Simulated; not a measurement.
# CuI (NiAs type): Wannier runs under varied settings

Which of these Wannier inputs for CuI (NiAs type) end well? Each is run as it stands.

Program: an electronic-structure code. Level of theory: plane waves, PAW; the settings change from run to run, as each input shows. These are calculated values, not measurements.

4 further runs of the same task are left out: 4 that didn't finish.

### Step 1. The system as given

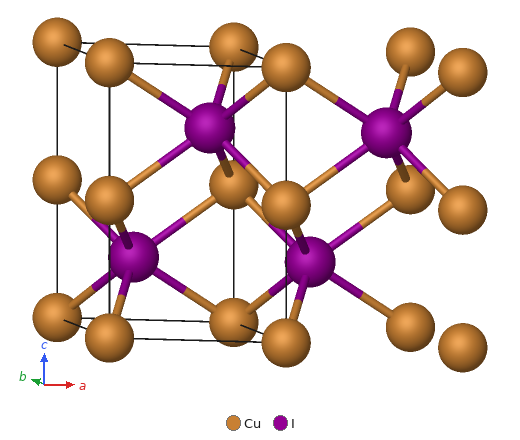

The starting structure, seen slightly off an axis (copper orange, iodine purple). 2×1×1 cells are drawn. Atoms on the faces are drawn again on the opposite ones.

As a file:

```cif
data_structure
_symmetry_space_group_name_H-M 'P 1'
_symmetry_Int_Tables_number 1
_cell_length_a 4.1473
_cell_length_b 4.1473
_cell_length_c 6.3364
_cell_angle_alpha 90.000
_cell_angle_beta 90.000
_cell_angle_gamma 120.000
_cell_volume 94.39
loop_
_atom_site_label
_atom_site_type_symbol
_atom_site_fract_x
_atom_site_fract_y
_atom_site_fract_z
_atom_site_occupancy
Cu1 Cu 0.00000 0.00000 0.00000 1
Cu2 Cu 0.00000 0.00000 0.50000 1
I1 I 0.33333 0.66667 0.25000 1
I2 I 0.66667 0.33333 0.75000 1
```

Cell and atoms come from an earlier r2SCAN relaxation. No spin polarisation is used; should the compound be magnetic, its bands and low-energy spectrum would differ. No run includes spin-orbit coupling, which matters for I.

### Step 2. Run 1

Contents of input.yaml:

```yaml
crystal:
  lattice:
    - [4.1473371297, 0.0, 0.0]
    - [-2.0736685648, 3.5916993124, 0.0]
    - [0.0, 0.0, 6.3363560909]
  atoms:
    - { symbol: Cu, position: [0.0, 0.0, 0.0] }
    - { symbol: Cu, position: [0.0, 0.0, 0.5] }
    - { symbol: I, position: [0.3333333333, 0.6666666667, 0.25] }
    - { symbol: I, position: [0.6666666667, 0.3333333333, 0.75] }
kpoints:
  mp_grid: { grid: [6, 6, 4] }
  band_path:
    path:
      - [[0.0, 0.0, 0.0], [0.5, 1.161546841499e-17, 5.491163107763e-20], [0.3333333333333, 0.3333333333333, 3.660775405205e-20], [0.0, 0.0, 0.0], [1.062897967776e-36, -9.991915941417e-38, 0.5], [0.5, 1.160949239557e-17, 0.5], [0.3333333333333, 0.3333333333333, 0.5], [1.062897967776e-36, -9.991915941417e-38, 0.5]]
      - [[0.5, 1.160949239557e-17, 0.5], [0.5, 1.161546841499e-17, 5.491163107763e-20]]
      - [[0.3333333333333, 0.3333333333333, 0.5], [0.3333333333333, 0.3333333333333, 3.660775405205e-20]]
    npoints: 10
hamiltonian:
  xc: pbe
scf:
  occupations: { method: fixed }
  n_extra_bands: 16
output:
  forces: false
  stress: false
  eigenvalues: true
  wannier:
    kmesh: [6, 6, 4]
    projections: [{ species: Cu, l: d, shell: 3 }, { species: I, l: p, shell: 5 }]
    minimise: true
    write_hr: true
    conv_tol: 1.0e-08
    max_iter: 3000
    disentanglement: { window: [0.52, 20.0], frozen_window: [5.52, 12.0] }
```

On the command line:

```console
$ dft run input.yaml --threads 4 --pin off --max-ram 3686MiB --backend cpu --events-out ev --progress --plain --runs-dir out
```

What it wrote:

```text
Warning: RAYON_NUM_THREADS=4 ignored (pool sized by the plan → 4); use --threads N
scf.n_extra_bands = 16 over 36 filled bands (N_el = 72.0): the run solves 52 bands
Engine: dft, aarch64-unknown-linux-gnu
Pseudopotentials: kind: paw
Pseudopotential: Cu, paw, valence charge 19, recommended cutoff 420 eV (normal), Cu.paw
Pseudopotential: I, paw, valence charge 17, recommended cutoff 420 eV (normal), I.paw
Functional definition: PBE
  parameter kappa = 0.804
  parameter beta = 0.06672455060314922
  exchange = pbe_x(kappa = kappa, mu = beta*pi^2/3)
  correlation = pbe_c(beta = beta)
Crystal: 4 atoms, lattice volume = 94.386 Å³
Basis set: ecut = 420 eV, 1791 PW (Γ)
Bands: 52, of which v1, the nominal top of the filled ones, is band 36 counted from 1 (35 counted from 0)
Symmetry: 24 space group operations
Space group: P63/mmc (ITA 194), of the structure as read, at distance tolerance 4.6e-5 Å
k-points: 21 of 144
Non-local potential: Cu, projectors of the file, l = 0: 3, l = 1: 2, l = 2: 3, l = 3: 1
Non-local potential: I, projectors of the file, l = 0: 2, l = 1: 2, l = 2: 2, l = 3: 2
PAW form: soft (Blöchl's): semilocal exchange-correlation on the pseudo side does not see the compensation charge
PAW one-centre angular grid: Cu, 590 points (default); XC on 64 Gauss nodes
PAW one-centre angular grid: I, 590 points (default); XC on 64 Gauss nodes
Initial density: superposition of atomic densities (neutral atoms: chi_scale 0, normalization atom), corrected by the library's trained network
Initial wavefunctions: pseudopotential atomic-orbital guess
Functional: x = pbe(κ = 0.804, μ = 0.2195149727645171), c = pbe(β = 0.06672455060314922)
SCF iter   1: F=—  HF=-28275.782914 eV  |F-HF|=—  |Δ(HF+E_count)|=         —  Δρ=3.54e-3  dr2=9.28e-3  ethr=1.77e-3  ⟨swp⟩=4.4  Hψ=3616  notcnv=0  defer=292
preconditioner: auto → Resta (q_TF=auto, 2.608 Å⁻¹)  ε∞=4.6  [insulator: Δε(μ)=0.490 eV  Ē_g=12.157 eV  n_scr=22 (ndim 8)  ℏωp=22.9 eV  f_vac=0.043  ε∞_Penn≈4.6]
SCF iter   2: F=—  HF=-28275.782455 eV  |F-HF|=—  |Δ(HF+E_count)|=   4.59e-4  Δρ=2.81e-3  dr2=3.20e-3  ethr=1.29e-5  ⟨swp⟩=2.0  Hψ=1823  notcnv=0  defer=294
SCF iter   3: F=—  HF=-28275.781390 eV  |F-HF|=—  |Δ(HF+E_count)|=   1.07e-3  Δρ=1.08e-3  dr2=9.78e-4  ethr=4.45e-6  ⟨swp⟩=2.2  Hψ=1660  notcnv=0  defer=294
SCF iter   4: F=—  HF=-28275.781255 eV  |F-HF|=—  |Δ(HF+E_count)|=   1.35e-4  Δρ=2.94e-4  dr2=5.74e-5  ethr=1.36e-6  ⟨swp⟩=2.0  Hψ=1218  notcnv=0  defer=294
SCF iter   5: F=—  HF=-28275.781270 eV  |F-HF|=—  |Δ(HF+E_count)|=   1.54e-5  Δρ=1.11e-4  dr2=5.57e-6  ethr=7.97e-8  ⟨swp⟩=2.0  Hψ=1237  notcnv=0  defer=291
SCF iter   6: F=—  HF=-28275.781273 eV  |F-HF|=—  |Δ(HF+E_count)|=   2.31e-6  Δρ=2.47e-5  dr2=3.76e-7  ethr=7.74e-9  ⟨swp⟩=2.0  Hψ=1251  notcnv=0  defer=291
SCF iter   7: F=-28275.781273 eV  HF=-28275.781273 eV  |F-HF|=3.58e-8  |Δ(HF+E_count)|=   1.15e-7  Δρ=5.50e-6  dr2=3.79e-8  ethr=1.39e-10  ⟨swp⟩=14.2  Hψ=6431  notcnv=0
SCF 1 converged in 7 iterations: F = -28275.781273 eV  dr2 = 3.79e-8
NSCF: frozen V_eff on 93 k-points
NSCF: frozen V_eff on 25 k-points
the Wannier pass solved 25 of the 144 points of its mesh, and has the states at the others by symmetry: states obtained by the crystal's operations at points that were solved too leave a residual of 3.06e-13 eV (read by the count's bands and the next), within 5.56e-6 eV
NSCF: frozen V_eff on 25 k-points
the Wannier pass solved 25 of the 144 points of its mesh, and has the states at the others by symmetry: states obtained by the crystal's operations at points that were solved too leave a residual of 4.63e-13 eV (read by the count's bands and the next), within 5.56e-6 eV
SCF converged after 7 iterations
Free energy (F): -28275.781273 eV
Harris-Foulkes:  -28275.781273 eV  (|F-HF|=3.58e-8)
Internal energy: -28275.781273 eV  (E = F + TS)
E sigma→0 (E₀):  -28275.781273 eV
Fermi energy:    10.520527 eV
--- Per-component energies (eV) ---
  E_band       = -1558.770688
  E_kinetic    = 979.384936
  E_local      = -13698.780040  (includes V_loc(G=0)·N_el)
  E_nonlocal   = 633.047021
  E_hartree    = 6401.542057
  E_xc         = -430.194479
  E_vxc        = -481.666763  (∫ρ·V_xc dr)
  E_paw        = -12989.109780  (= ΣΔE_a)
  E_vpaw       = -1793.830426  (= ΣTr[D̂ρ^β])
  E_aug_tail   = 0.000579  (compensation charges beyond the density's cutoff)
  E_ewald      = -9171.671566
  E_smearing   = -0.000000  (= −TS)
  E_closure    = 0.000000  (closes the sum)
  Σ components = -28275.781273   (vs F -28275.781273, Δ=0.00e0)
--- Band table (eV; the first three rows and the last of 21) ---
  k-point 0: bands = ["-100.9071", "-100.9070", "-58.3342", "-58.3305", "-58.3262", "-58.3262", "-58.3259", "-58.3259", "-35.1101", "-35.1101", "-35.1101", "-35.1101", "-35.0918", "-35.0918", "-35.0903", "-35.0903", "-35.0852", "-35.0848", "-3.7175", "-2.6309", "4.2982", "6.8464", "6.8464", "8.2254", "8.5138", "8.5138", "8.5476", "8.5476", "8.6153", "8.6153", "8.9128", "8.9128", "9.1042", "9.3291", "10.4395", "10.4395", "11.1240", "12.8653", "15.4431", "15.4431", "17.1416", "17.1982", "17.1982", "17.9879", "18.5507", "18.5507", "18.6928", "19.0709", "19.0709", "19.7699", "20.1425", "26.1699"]
  k-point 1: bands = ["-100.9072", "-100.9071", "-58.3336", "-58.3310", "-58.3262", "-58.3262", "-58.3260", "-58.3260", "-35.1101", "-35.1101", "-35.1101", "-35.1101", "-35.0916", "-35.0916", "-35.0906", "-35.0906", "-35.0851", "-35.0849", "-3.5876", "-2.8289", "4.8097", "6.9723", "6.9723", "7.7653", "7.8918", "7.8918", "8.5053", "8.5916", "8.5916", "8.8067", "8.8067", "9.1503", "9.3246", "9.3246", "10.3134", "10.3134", "12.0838", "13.0295", "15.4177", "15.4177", "16.3545", "16.3545", "16.4954", "17.3171", "19.0792", "19.6921", "19.7430", "19.7430", "19.9040", "19.9040", "22.4602", "23.8439"]
  k-point 2: bands = ["-100.9071", "-100.9071", "-58.3323", "-58.3323", "-58.3261", "-58.3261", "-58.3261", "-58.3261", "-35.1101", "-35.1101", "-35.1101", "-35.1101", "-35.0910", "-35.0910", "-35.0910", "-35.0910", "-35.0850", "-35.0850", "-3.2406", "-3.2406", "6.1225", "6.1225", "7.3353", "7.3353", "7.3353", "7.3353", "8.7000", "8.7000", "8.7000", "8.7000", "8.7765", "8.7765", "9.9276", "9.9276", "9.9276", "9.9276", "13.0026", "13.0026", "15.6279", "15.6279", "15.6279", "15.6279", "16.2981", "16.2981", "20.0460", "20.0460", "21.4594", "21.4594", "21.4594", "21.4594", "22.1585", "22.1585"]
  k-point 20: bands = ["-100.9071", "-100.9071", "-58.3323", "-58.3323", "-58.3261", "-58.3261", "-58.3261", "-58.3261", "-35.1096", "-35.1096", "-35.1096", "-35.1096", "-35.0913", "-35.0913", "-35.0913", "-35.0913", "-35.0844", "-35.0844", "-2.6130", "-2.6130", "5.2467", "5.2467", "5.3802", "5.3802", "7.2198", "7.2198", "8.7325", "8.7325", "8.7484", "8.7484", "8.9111", "8.9111", "8.9963", "8.9963", "10.3873", "10.3873", "13.4917", "13.4917", "14.2615", "14.2615", "16.8734", "16.8734", "18.2733", "18.2733", "19.6552", "19.6552", "21.7463", "21.7463", "24.7180", "24.7180", "25.5530", "25.5530"]
Error: a combination of the trial orbitals is all but absent from the optimal subspace at ik = 0: its weight there is 3.6e-15 of the largest combination's or less, which the computation cannot tell from zero, so that the projections give no starting gauge (the trial orbitals are those of output.wannier.projections, and ik = 0 is k-point 1 of the .win and .amn files); move output.wannier.disentanglement.frozen_window, whose bands are always kept in the subspace
```

Run time: 16 s. Hardware: 4 threads of Arm Neoverse V2, shared host; peak memory 0.66 GiB.

What is wrong: It ended in an error. Some combination of the trial orbitals has almost no weight, at one k point, in the states chosen from the window. To mend it, choose trial orbitals that match the bands, or move the windows as the message advises.

### Step 3. Run 2

Edit input.yaml of step 2 so:

```diff
@@ -19,3 +19,3 @@
 hamiltonian:
-  xc: pbe
+  xc: r2scan
 scf:
@@ -29,3 +29,7 @@
     kmesh: [6, 6, 4]
-    projections: [{ species: Cu, l: d, shell: 3 }, { species: I, l: p, shell: 5 }]
+    projections:
+      - { species: I, l: s, shell: 5 }
+      - { species: I, l: p, shell: 5 }
+      - { species: Cu, l: s, shell: 4 }
+      - { species: Cu, l: p, shell: 4 }
     minimise: true
@@ -34,2 +38,6 @@
     max_iter: 3000
-    disentanglement: { window: [0.52, 20.0], frozen_window: [5.52, 12.0] }
+    disentanglement: { window: [-15.65, 27.18], frozen_window: [5.35, 12.68] }
+  write_density: true
+  write_potential: true
+  elf: true
+  volumetric_format: npy
```

On the command line:

```console
$ dft run input.yaml --threads 4 --pin off --max-ram 3686MiB --backend cpu --events-out ev --progress --plain --runs-dir out
```

What it wrote:

```text
Warning: RAYON_NUM_THREADS=4 ignored (pool sized by the plan → 4); use --threads N
Cu: the file doesn't list 4p, so it is added from the neutral free atom; the dataset's partial waves leave at most 6.3e-4 of an orbital's norm unspanned inside its sphere
scf.n_extra_bands = 16 over 36 filled bands (N_el = 72.0): the run solves 52 bands
[... 2 set-up lines as earlier in the session ...]
Pseudopotential: Cu, paw, valence charge 19, recommended cutoff 500 eV (meta_gga), Cu.paw
Pseudopotential: I, paw, valence charge 17, recommended cutoff 500 eV (meta_gga), I.paw
Functional definition: r2SCAN
  parameter k0 = 0.174
  parameter k1 = 0.065
  parameter a1 = 4.9479
  exchange = r2scan_x(k0 = k0, k1 = k1, a1 = a1)
  correlation = r2scan_c
Crystal: 4 atoms, lattice volume = 94.386 Å³
Basis set: ecut = 500 eV, 2417 PW (Γ), exchange–correlation on 128×128×192 points (64 copies of the dense FFT grid, shifted against one another)
Bands: 52, of which v1, the nominal top of the filled ones, is band 36 counted from 1 (35 counted from 0)
[... 2 set-up lines as earlier in the session ...]
k-points: 21 of 144
[... 3 set-up lines as earlier in the session ...]
PAW frozen core: Cu, regenerated for the run's functional (the file was generated under x = pbe(κ = 0.804, μ = 0.2195149727645171), c = pbe(β = 0.06672455060314922))
PAW frozen core: I, regenerated for the run's functional (the file was generated under x = pbe(κ = 0.804, μ = 0.2195149727645171), c = pbe(β = 0.06672455060314922))
PAW one-centre angular grid: Cu, 590 points (default); XC on 160 Gauss nodes
PAW one-centre angular grid: I, 590 points (default); XC on 160 Gauss nodes
[... 2 set-up lines as earlier in the session ...]
Functional: x = r2scan, c = r2scan; τ floored in thin density (d = 2e-4 eV/Å³)
SCF iter   1: F=—  HF=-28318.432893 eV  |F-HF|=—  |Δ(HF+E_count)|=         —  Δρ=2.94e-2  dr2=4.87e-1  dr2_τ=9.92e-4  ethr=1.77e-3  ⟨swp⟩=4.9  Hψ=3645  notcnv=0  defer=294
preconditioner: auto → Resta (q_TF=auto, 2.608 Å⁻¹)  ε∞=4.1  [insulator: Δε(μ)=0.998 eV  Ē_g=13.020 eV  n_scr=22 (ndim 8)  ℏωp=22.9 eV  f_vac=0.044  ε∞_Penn≈4.1]
SCF iter   2: F=—  HF=-28318.410863 eV  |F-HF|=—  |Δ(HF+E_count)|=   2.20e-2  Δρ=1.46e-2  dr2=1.02e-1  dr2_τ=4.19e-3  ethr=6.77e-4  ⟨swp⟩=2.0  Hψ=2015  notcnv=0  defer=290
SCF iter   3: F=—  HF=-28318.359222 eV  |F-HF|=—  |Δ(HF+E_count)|=   5.16e-2  Δρ=6.32e-3  dr2=2.52e-2  dr2_τ=2.09e-4  ethr=1.41e-4  ⟨swp⟩=2.2  Hψ=1714  notcnv=0  defer=294
SCF iter   4: F=—  HF=-28318.355618 eV  |F-HF|=—  |Δ(HF+E_count)|=   3.60e-3  Δρ=7.92e-4  dr2=4.57e-4  dr2_τ=2.99e-5  ethr=3.50e-5  ⟨swp⟩=2.1  Hψ=1419  notcnv=0  defer=294
SCF iter   5: F=—  HF=-28318.356078 eV  |F-HF|=—  |Δ(HF+E_count)|=   4.60e-4  Δρ=3.12e-4  dr2=8.18e-5  dr2_τ=2.04e-6  ethr=6.35e-7  ⟨swp⟩=2.0  Hψ=1311  notcnv=0  defer=294
SCF iter   6: F=—  HF=-28318.356097 eV  |F-HF|=—  |Δ(HF+E_count)|=   1.91e-5  Δρ=1.65e-4  dr2=1.51e-5  dr2_τ=1.52e-7  ethr=1.14e-7  ⟨swp⟩=2.0  Hψ=1272  notcnv=0  defer=289
SCF iter   7: F=-28318.356099 eV  HF=-28318.356099 eV  |F-HF|=7.19e-8  |Δ(HF+E_count)|=   2.06e-6  Δρ=9.64e-6  dr2=6.22e-8  dr2_τ=2.25e-9  ethr=1.39e-10  ⟨swp⟩=13.3  Hψ=7219  notcnv=0
SCF 1 converged in 7 iterations: F = -28318.356099 eV  dr2 = 6.22e-8
NSCF: frozen V_eff on 93 k-points
NSCF: frozen V_eff on 25 k-points
the Wannier pass solved 25 of the 144 points of its mesh, and has the states at the others by symmetry: states obtained by the crystal's operations at points that were solved too leave a residual of 6.04e-13 eV (read by the count's bands and the next), within 5.56e-6 eV
NSCF: frozen V_eff on 25 k-points
the Wannier pass solved 25 of the 144 points of its mesh, and has the states at the others by symmetry: states obtained by the crystal's operations at points that were solved too leave a residual of 7.08e-13 eV (read by the count's bands and the next), within 5.56e-6 eV
SCF converged after 7 iterations
Free energy (F): -28318.356099 eV
Harris-Foulkes:  -28318.356099 eV  (|F-HF|=7.19e-8)
Internal energy: -28318.356099 eV  (E = F + TS)
E sigma→0 (E₀):  -28318.356099 eV
Fermi energy:    10.347015 eV
--- Per-component energies (eV) ---
  E_band       = -1633.265453
  E_kinetic    = 979.389639
  E_local      = -13732.639391  (includes V_loc(G=0)·N_el)
  E_nonlocal   = 650.393676
  E_hartree    = 6430.221025
  E_xc         = -403.471522
  E_vxc        = -518.157981  (∫ρ·V_xc dr)
  E_paw        = -13070.122109  (= ΣΔE_a)
  E_vpaw       = -1905.006255  (= ΣTr[D̂ρ^β])
  E_aug_tail   = 0.000258  (compensation charges beyond the density's cutoff)
  E_vtau       = 32.310016  (kinetic-family band-sum trace: ∫τ·v_τ [+ j·A + Jᵃ·Aᵃ] dr)
  E_ewald      = -9171.671566
  E_core_change = -0.456110  (= ΣΔE_core)
  E_smearing   = -0.000000  (= −TS)
  E_closure    = 0.000000  (closes the sum)
  Σ components = -28318.356099   (vs F -28318.356099, Δ=0.00e0)
--- Band table (eV; the first three rows and the last of 21) ---
  k-point 0: bands = ["-104.7636", "-104.7634", "-60.6550", "-60.6514", "-60.6446", "-60.6446", "-60.6443", "-60.6443", "-36.2288", "-36.2288", "-36.2287", "-36.2287", "-36.2113", "-36.2113", "-36.2097", "-36.2097", "-36.2022", "-36.2018", "-4.3776", "-3.2444", "3.9704", "6.5344", "6.5344", "8.1190", "8.1953", "8.1953", "8.4200", "8.4200", "8.4791", "8.4791", "8.7727", "8.7727", "8.7969", "9.1935", "10.2721", "10.2721", "11.5804", "13.1625", "15.6970", "15.6970", "17.5709", "17.5709", "17.6116", "18.2783", "18.7886", "18.7886", "19.0755", "19.3473", "19.3473", "20.2296", "20.4900", "26.9484"]
  k-point 1: bands = ["-104.7636", "-104.7634", "-60.6545", "-60.6519", "-60.6445", "-60.6445", "-60.6443", "-60.6443", "-36.2288", "-36.2288", "-36.2288", "-36.2288", "-36.2110", "-36.2110", "-36.2099", "-36.2099", "-36.2022", "-36.2019", "-4.2422", "-3.4510", "4.5021", "6.6658", "6.6658", "7.5371", "7.6198", "7.6198", "8.4043", "8.4637", "8.4637", "8.6746", "8.6746", "9.0280", "9.1321", "9.1321", "10.1426", "10.1426", "12.4417", "13.3344", "15.6637", "15.6637", "16.6401", "16.6401", "16.8764", "17.5978", "19.4828", "20.0555", "20.0555", "20.1489", "20.2494", "20.2494", "22.9314", "24.3464"]
  k-point 2: bands = ["-104.7635", "-104.7635", "-60.6532", "-60.6532", "-60.6444", "-60.6444", "-60.6444", "-60.6444", "-36.2288", "-36.2288", "-36.2288", "-36.2288", "-36.2105", "-36.2105", "-36.2105", "-36.2105", "-36.2020", "-36.2020", "-3.8805", "-3.8805", "5.8604", "5.8604", "7.0439", "7.0439", "7.0439", "7.0439", "8.5710", "8.5710", "8.5710", "8.5710", "8.6750", "8.6750", "9.7470", "9.7470", "9.7470", "9.7470", "13.3374", "13.3374", "15.8770", "15.8770", "15.8770", "15.8770", "16.5978", "16.5978", "20.4944", "20.4944", "21.8432", "21.8432", "21.8432", "21.8432", "22.6198", "22.6198"]
  k-point 20: bands = ["-104.7635", "-104.7635", "-60.6532", "-60.6532", "-60.6445", "-60.6445", "-60.6445", "-60.6445", "-36.2282", "-36.2282", "-36.2281", "-36.2281", "-36.2107", "-36.2107", "-36.2107", "-36.2107", "-36.2014", "-36.2014", "-3.2267", "-3.2267", "4.9589", "4.9589", "5.0272", "5.0272", "6.9214", "6.9214", "8.6045", "8.6045", "8.6272", "8.6272", "8.7736", "8.7736", "8.8614", "8.8614", "10.2133", "10.2133", "13.7205", "13.7205", "14.5755", "14.5755", "17.1792", "17.1792", "18.5257", "18.5257", "20.0203", "20.0203", "22.4457", "22.4457", "25.3864", "25.3864", "26.0875", "26.0875"]
Error: a combination of the trial orbitals is all but absent from the optimal subspace at ik = 0: its weight there is 3.6e-15 of the largest combination's or less, which the computation cannot tell from zero, so that the projections give no starting gauge (the trial orbitals are those of output.wannier.projections, and ik = 0 is k-point 1 of the .win and .amn files); move output.wannier.disentanglement.frozen_window, whose bands are always kept in the subspace
```

Run time: 29 s. Hardware: 4 threads of Arm Neoverse V2, shared host; peak memory 0.92 GiB.

**Diagnosis.** It ended in an error. Some combination of the trial orbitals has almost no weight, at one k point, in the states chosen from the window. Cure: choose trial orbitals that match the bands, or move the windows as the message advises.

### Step 4. Run 3

Edit input.yaml of step 3 so:

```diff
@@ -19,6 +19,6 @@
 hamiltonian:
-  xc: r2scan
+  xc: pbe
 scf:
   occupations: { method: fixed }
-  n_extra_bands: 16
+  n_extra_bands: 6
 output:
@@ -29,7 +29,3 @@
     kmesh: [6, 6, 4]
-    projections:
-      - { species: I, l: s, shell: 5 }
-      - { species: I, l: p, shell: 5 }
-      - { species: Cu, l: s, shell: 4 }
-      - { species: Cu, l: p, shell: 4 }
+    projections: [{ species: I, l: p, shell: 5 }]
     minimise: true
@@ -37,7 +33,3 @@
     conv_tol: 1.0e-08
-    max_iter: 3000
-    disentanglement: { window: [-15.65, 27.18], frozen_window: [5.35, 12.68] }
-  write_density: true
-  write_potential: true
-  elf: true
-  volumetric_format: npy
+    max_iter: 1000
+    disentanglement: { window: [17.0, 2.52] }
```

On the command line:

```console
$ dft run input.yaml --threads 4 --pin off --max-ram 3686MiB --backend cpu --events-out ev --progress --plain --runs-dir out
```

What it wrote:

```text
Error: invalid value for `output.wannier.disentanglement.window`: [17, 2.52] eV must be finite with min < max
```

It took 0.05 s on 4 threads of Arm Neoverse V2, shared host; peak memory 0.076 GiB.

What is wrong: The program refused the input. The outer window runs backwards. Fix: put the lower energy first.

### Step 5. How the runs ended

```tsv
run	settings	ended	fault	time
1	PBE, 16 functions, 6×6×4, window 0.52 to 20 eV, frozen 5.52 to 12 eV	stopped by an error	some combination of the trial orbitals has almost no weight, at one k point, in the states chosen from the window	16 s
2	r2SCAN, 16 functions, 6×6×4, window -15.65 to 27.18 eV, frozen 5.35 to 12.68 eV	stopped by an error	some combination of the trial orbitals has almost no weight, at one k point, in the states chosen from the window	29 s
3	PBE, 6 functions, 6×6×4, window 17 to 2.52 eV	refused	the outer window runs backwards	0.05 s
```

In words: 2 stopped by an error, 1 refused. No run passed without a fault or warning, so no result is quoted.
